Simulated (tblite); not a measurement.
Run report: SF$_{6}$, frequency calculation

SF$_{6}$ (sulfur hexafluoride), computed with GFN2-xTB harmonic vibrations, gas phase (tblite 0.8.0).

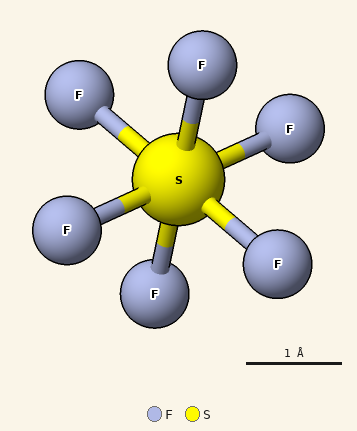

*The structure as given in the input (ball-and-stick view, seen at a tilt).*

## Input
```
{"job": {"kind": "ir", "xc": "GFN2-xTB", "basis": "xTB"}, "charge": 0, "multiplicity": 1}
F     -0.386981    -1.109184    -0.949217
S      0.001018     0.001359     0.120814
F      1.541434    -0.223085    -0.204830
F      0.077879    -1.114920     1.251110
F     -0.075128     1.117418    -1.009692
F      0.387962     1.112677     1.190987
F     -1.539516     0.225544     0.446265
```

The first line tells a small driver script what to run in tblite; the rest is the geometry in Å.

Launched with:
```bash
OMP_NUM_THREADS=1 python <driver script> task.json out
```

## Output
```
mode    cm-1     km/mol
  1     254.6      0.00
  2     254.9      0.00
  3     255.0      0.00
  4     388.9      0.00
  5     388.9      0.00
  6     389.0      0.00
  7     452.6    120.60
  8     452.7    120.57
  9     452.9    120.64
 10     535.3      0.00
 11     575.7      0.00
 12     575.8      0.00
 13     824.0    675.17
 14     824.1    675.09
 15     824.1    675.11
ZPE 44.551  H(298)-E 64.829  G(298)-E -28.046 kJ/mol  S 311.50 J/(mol K)
```

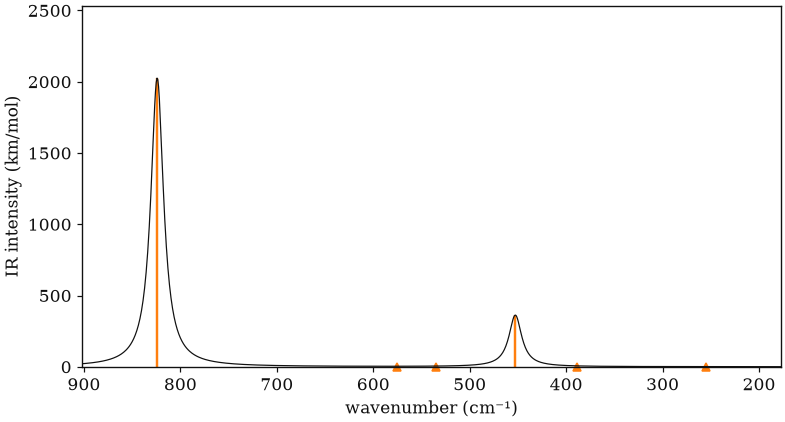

*Harmonic infrared spectrum, unscaled: sticks (degenerate modes added up, dark ones marked on the axis) with a Lorentzian envelope of 16 cm⁻¹ full width, scaled to the tallest stick.*

15 modes from 255 to 824 cm⁻¹, none imaginary. The strongest line is at 824 cm⁻¹ (2025 km/mol). All modes, in cm⁻¹ (km/mol): 255 (0.0), 255 (0.0), 255 (0.0), 389 (0.0), 389 (0.0), 389 (0.0), 453 (121), 453 (121), 453 (121), 535 (0.0), 576 (0.0), 576 (0.0), 824 (675), 824 (675), 824 (675).

## Key numbers

| quantity | value |
| --- | --- |
| outcome | converged |
| total energy | −864.1030 eV |
| zero-point energy | 10.6480 kcal/mol |
| hardware | 1 CPU thread, shared host |
| peak memory | 0.19 GiB |

Timing: the GFN2-xTB harmonic vibrations run behind this (7 atoms in its input) took 0.14 s on one thread of Arm Neoverse V2. The machine was shared with other jobs.
